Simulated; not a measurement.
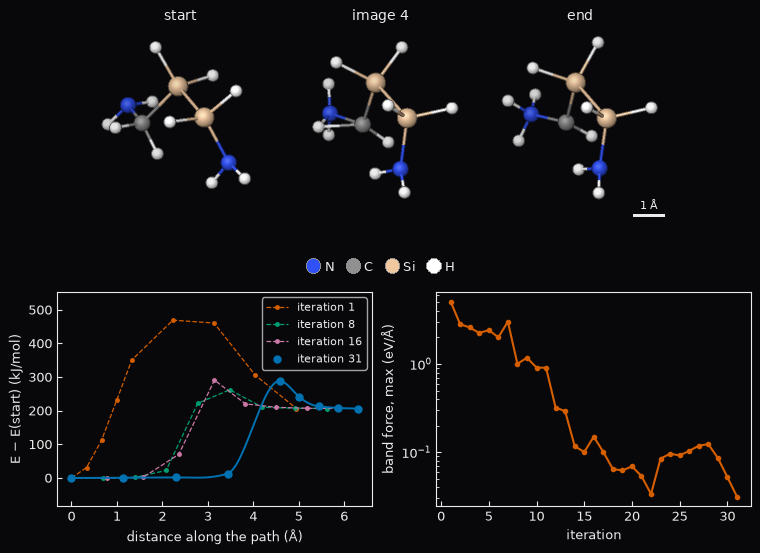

A search for the minimum-energy path of CH₁₀N₂Si₂ by the nudged elastic band. Images are numbered from 0 (start) to 8 (end). The plot follows the band through its iterations. The picture is a ball-and-stick view, seen from a free direction.

Theory: RKS PBE-D4/def2-SVP. Set-up: 7 movable images; climbing image; force threshold 0.05 eV/Å; iteration limit 60; starting path through a guess of the saddle point.

> Judge this run.

The result is final at these settings. The band converged in 31 iterations. The largest component of the band force went from 5.1 to 0.032 eV/Å. The climbing image converged on the top of the path. Its vibrational analysis gives one imaginary mode (1367i cm⁻¹), as a transition state must have. The first iteration put the highest image at 469.2 kJ/mol. The energy climbs by 288.5 kJ/mol to image 4 and then falls by 82.1 kJ/mol, so the end point sits at +206.4 kJ/mol.

Cost: 7.1 min on 2 threads of AMD EPYC 7R43 64-Core Processor (Zen 3), with other jobs on the host, peak memory 0.19 GiB.
